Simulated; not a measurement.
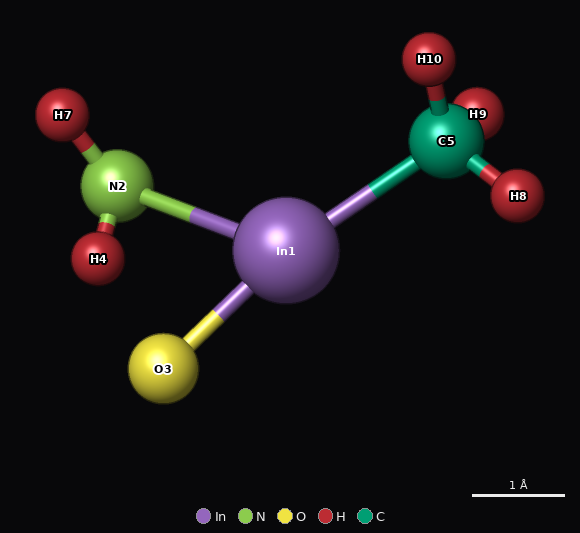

Starting structure of CH6InNO (started from a transition state, displaced along its imaginary mode). The picture is a ball-and-stick view, seen at a tilt.

Theory: RKS PBE0-D4/def2-TZVP.

The input:
```yaml
crystal:
  periodic: [false, false, false]
  atoms:
    - {symbol: In, position_ang: [-0.480084, -0.305177, -0.641512]}
    - {symbol: N, position_ang: [1.435677, -1.086102, 0.503157]}
    - {symbol: O, position_ang: [0.000950, -1.945102, -1.378352]}
    - {symbol: H, position_ang: [1.212042, -1.696643, -0.122060]}
    - {symbol: C, position_ang: [-1.357333, 1.544520, -0.108746]}
    - {symbol: H, position_ang: [1.391902, -1.433802, 1.457263]}
    - {symbol: H, position_ang: [2.351383, -0.665782, 0.376087]}
    - {symbol: H, position_ang: [-2.320663, 1.609479, -0.616147]}
    - {symbol: H, position_ang: [-1.509213, 1.610915, 0.967381]}
    - {symbol: H, position_ang: [-0.724562, 2.367494, -0.437071]}
basis:
  gaussian: {orbitals: def2-TZVP}
hamiltonian: {xc: pbe0, dispersion: d4}
relax: {f_tol: 0.005, max_steps: 200}
```

Launched with:
```bash
dft run in.yaml --threads 4 --pin off --events-out ev --progress --plain --max-ram 9574MiB
```

### Predict the outcome.

After 14 accepted moves (18 points after the start) the energy has fallen by 62.5 kJ/mol. Largest force component: 6.5 eV/Å at the start, 0.0011 eV/Å at the end. The line search rejected the trial steps at points 2, 9, 11, 12 of the run, counted from 0. The forces were under the threshold at step 8 (counted from 0), but the run went on from there. O3 moves most after the best rigid fit: 0.31 Å. Largest moves by element: O 0.31 Å, H 0.28 Å, In 0.24 Å, N 0.15 Å, C 0.08 Å. Among the contacts that change: In1–N2 2.364 → 2.516 Å, N2–H4 0.902 → 1.025 Å, In1–O3 1.861 → 1.851 Å, In1–C5 2.115 → 2.109 Å. Among the angles between lasting bonds that change: N2–In1–C5 120.2° → 106.1°, N2–In1–O3 72.0° → 81.4°, In1–N2–H4 71.8° → 79.3°.

History of the run:

```
step  E − E(0), kJ/mol  largest force component, eV/Å      note
   0              0.00                         6.5117          
   1            -56.98                         1.1890          
   2            -55.25                         1.1127  rejected
   3            -60.78                         0.6006          
   4            -61.90                         0.4004          
   5            -62.20                         0.1707          
   6            -62.41                         0.0652          
   7            -62.44                         0.0063          
   8            -62.44                         0.0018          
   9            -62.44                         0.0562  rejected
  10            -62.45                         0.0223          
  11            -62.38                         0.1161  rejected
  12            -62.21                         0.2544  rejected
  13            -62.45                         0.0025          
  14            -62.45                         0.0137          
  15            -62.45                         0.0380          
  16            -62.46                         0.0115          
  17            -62.46                         0.0006          
  18            -62.46                         0.0011
```

Final geometry:

```xyz
10

In   -0.6438   -0.4061   -0.7927
N     1.4189   -0.9400    0.5446
O    -0.2440   -2.0498   -1.5439
H     1.3579   -1.7720   -0.0509
C    -1.3126    1.4732   -0.1079
H     1.3834   -1.2258    1.5159
H     2.3093   -0.4840    0.3846
H    -2.2231    1.7711   -0.6268
H    -1.5098    1.4155    0.9630
H    -0.5361    2.2178   -0.2859
```

After the run, drawn alike:

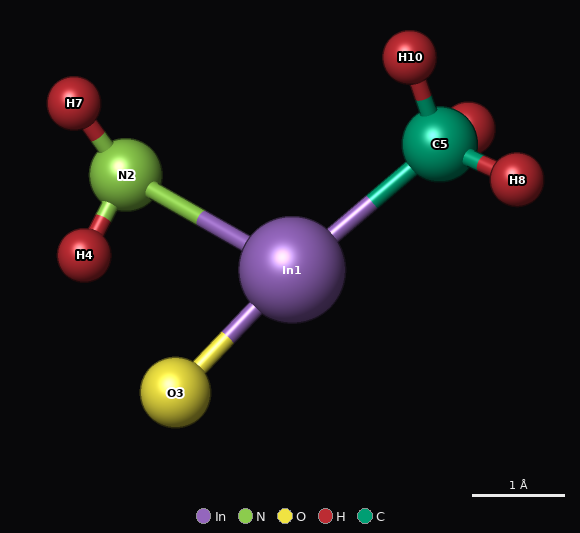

Run time: a run of the PBE0-D4/def2-TZVP calculation behind this (10 atoms in its input) took 49 s (wall time) on 4 threads of Arm Neoverse V1. The host was shared with other jobs. The program was a development build.
